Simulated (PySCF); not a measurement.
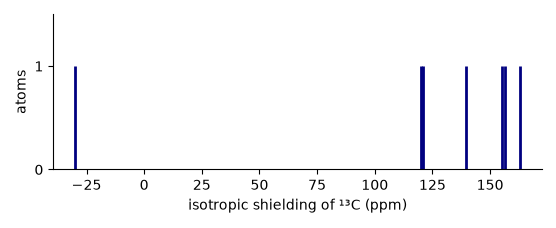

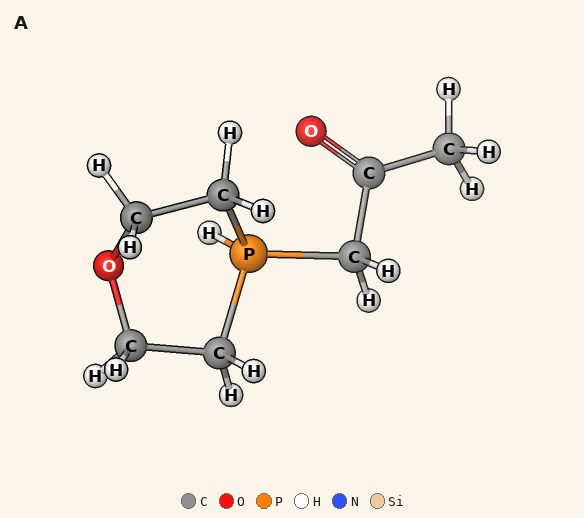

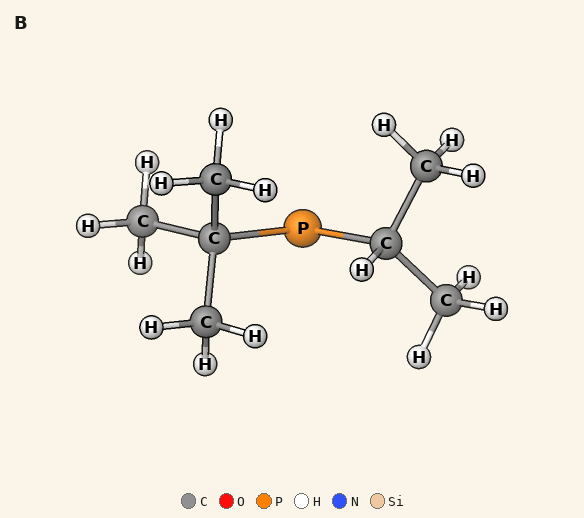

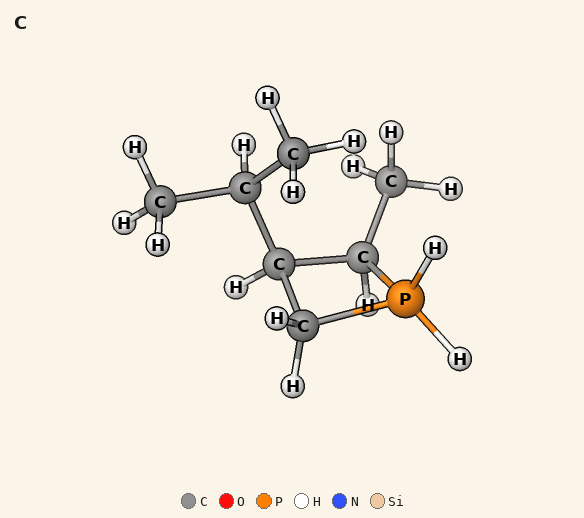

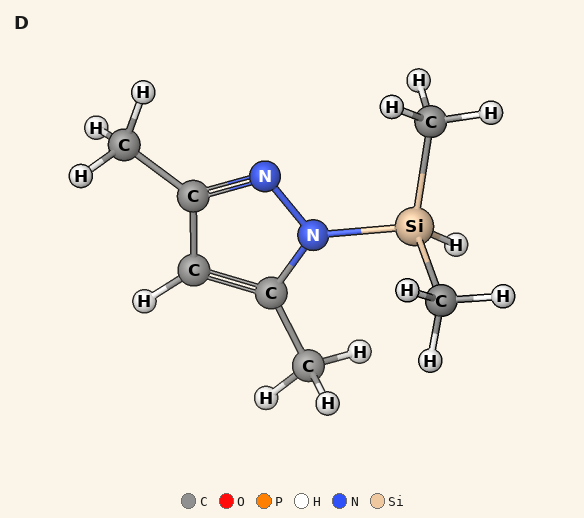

The sticks are computed shieldings of one of the molecules, for one fixed geometry (GFN2-xTB) with near-equal lines merged to their mean. Low shielding means a high chemical shift. Method: GIAO PBE0/pcSseg-1 NMR shielding, non-relativistic, gas phase (PySCF 2.14.0).

Match the spectrum to a structure.

A, `CC(=O)C[PH+]1CCOCC1`. Its 7 C atoms give lines at −29.8, 119.9, 120.8, 139.6, 155.3, 156.4, 162.8 ppm.

The geometry is semi-empirical. Around P, Si such bond lengths and angles can be off by a tenth of an ångström or more and by several degrees, and values that hang on the shape move with them.

Time and hardware: 4 timed runs behind this (PBE0/pcSseg-1 NMR shielding; inputs of 24 atoms) took 2.6 to 3.4 min of wall time each, on one thread (processor not recorded).
